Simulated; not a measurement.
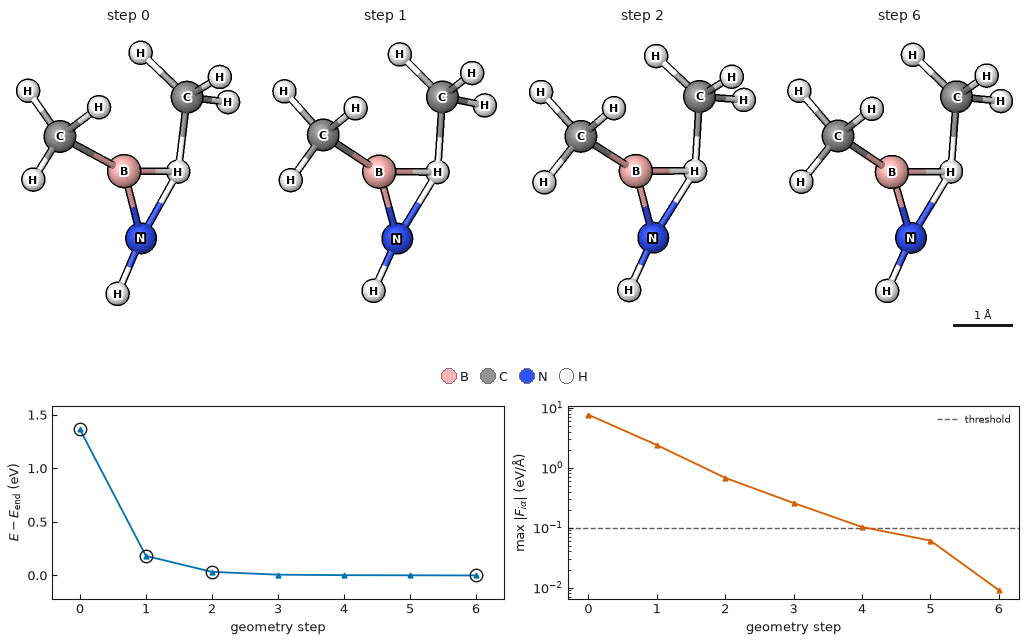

Frames of a saddle-point search of C2H8BN, marked on the history of the run. A ball-and-stick model, seen from a free direction.

Computed with an electronic-structure code, RKS BHLYP-D4/cc-pVDZ.

Input file:
```yaml
crystal:
  periodic: [false, false, false]
  atoms:
    - {symbol: B, position_ang: [0.004178, -0.376331, -0.324243]}
    - {symbol: C, position_ang: [1.005850, 0.661297, 0.791546]}
    - {symbol: N, position_ang: [0.966366, -1.057414, -1.077196]}
    - {symbol: H, position_ang: [1.302340, -0.234363, -0.096976]}
    - {symbol: C, position_ang: [-1.667471, -0.081358, -0.262316]}
    - {symbol: H, position_ang: [2.044099, 0.730166, 0.895765]}
    - {symbol: H, position_ang: [0.686645, 1.742918, 0.450814]}
    - {symbol: H, position_ang: [0.657138, 0.362556, 1.750340]}
    - {symbol: H, position_ang: [0.740703, -1.797889, -1.787981]}
    - {symbol: H, position_ang: [-1.825662, 0.942905, -0.418098]}
    - {symbol: H, position_ang: [-1.927198, -0.257039, 0.827949]}
    - {symbol: H, position_ang: [-2.076810, -0.700824, -0.829111]}
basis:
  gaussian: {orbitals: cc-pVDZ}
hamiltonian: {xc: {name: BHLYP}, dispersion: d4}
saddle:
  f_tol: 0.1
  max_steps: 40
  mode_guess:
    - [-0.0179, -0.2584, -0.2629]
    - [0.1997, 0.0235, 0.0315]
    - [-0.0516, -0.1887, -0.1905]
    - [-0.2447, 0.5385, 0.5266]
    - [0.0379, 0.0151, 0.0177]
    - [0.1238, 0.1156, 0.1272]
    - [0.0261, -0.0596, -0.0724]
    - [0.0149, -0.0595, -0.0652]
    - [-0.1415, -0.1307, -0.1307]
    - [0.0145, 0.0028, 0.0126]
    - [0.0163, -0.0197, 0.0001]
    - [0.0227, 0.0211, 0.0062]
```

Command:
```bash
dft run in.yaml --threads 4 --pin off --events-out ev --progress --plain --max-ram 9574MiB
```

> Describe the path.

The energy falls by 1.365 eV in 6 geometry steps. The largest force component goes from 7.7 to 0.0091 eV/Å. The largest move after the best rigid fit is that of C5, 0.14 Å. Largest moves by element: C 0.14 Å, H 0.09 Å, N 0.09 Å, B 0.06 Å. Among the contacts that change: C5–H12 0.934 → 1.095 Å, B1–C5 1.699 → 1.563 Å, B1–H4 1.326 → 1.432 Å, C2–H7 1.178 → 1.091 Å. Among the angles between lasting bonds that change: H10–C5–H12 119.5° → 108.0°, B1–C5–H11 103.5° → 111.9°, H11–C5–H12 112.3° → 108.0°. From step 0 to 1: H7 moves most (0.12 Å), energy −1.182 eV. From step 1 to 2: H6 moves most (0.10 Å), energy −0.149 eV. From step 2 to 6: H8 moves most (0.04 Å), energy −0.034 eV.

```csv
step,"E − E(0), eV","largest force component, eV/Å"
0,0.0000,7.6508
1,-1.1820,2.3896
2,-1.3311,0.6774
3,-1.3574,0.2581
4,-1.3621,0.1024
5,-1.3633,0.0609
6,-1.3647,0.0091
```

Timing: the run behind this (12 atoms in its input) took 59 s of wall time on 4 threads of Arm Neoverse V1. The host was shared, so the time is rough. The program was a development build.
